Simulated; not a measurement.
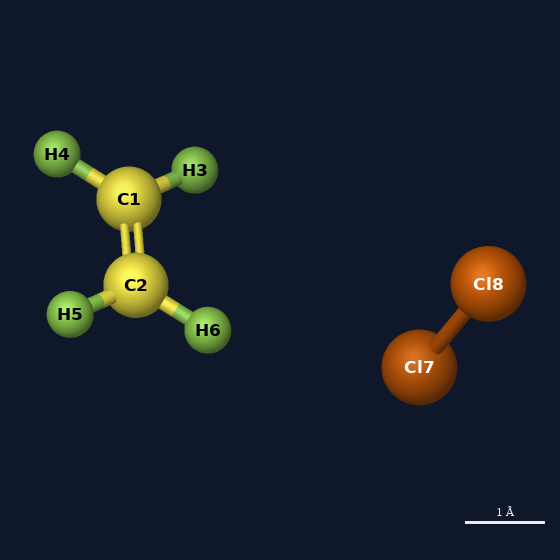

The picture comes from a calculation with the program.

The atoms are numbered. Geometry: a pair of rigid molecules at a changed separation.

Which atoms are bonded, and how long are the bonds?

```csv
bond,length (Å),order
C1–C2,1.323,double
C1–H3,1.085,single
C1–H4,1.085,single
C2–H5,1.085,single
C2–H6,1.085,single
Cl7–Cl8,1.982,single
```

Cost: the PBE-D4/def2-TZVPPD run behind this (8 atoms in its input) needed 0.85 s of wall time on 4 threads of AMD EPYC 9R45. The host was shared, and the program was a development build.
